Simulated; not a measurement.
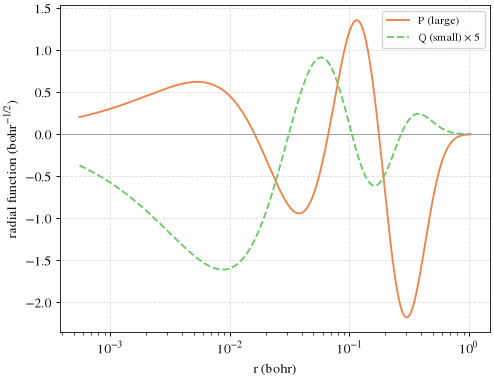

Th⁵⁰⁺ (Z = 90, 40 electrons) in the configuration [Kr] 4d4 (4d3/2: 4). Theory: Dirac Kohn-Sham, relativistic LDA (MacDonald-Vosko exchange, VWN5 correlation), spin-unpolarised, spherical densities, finite nucleus (computed with the in-house radial solver).

```
Z 90
configuration [Kr] 4d4
relativity Dirac
functional lda_x_rel,vwn5
spin unpolarised
j_filling energy
nucleus finite rms 5.7848 fm
c 137.035999084
```

The plot shows the large and small radial components of the 4s1/2 spinor.

### Describe it and give its main numbers.

The spinor has κ = −1: the large component has l = 0 and 3 radial nodes (r = 0.0162, 0.0667 and 0.177 bohr), the small one has l = 1. The small component carries 0.43 % of the norm; ⟨r⟩ = 0.306 bohr and the eigenvalue is −3449 eV.

Cost: the run behind this took 0.1 s on one thread (processor not recorded).
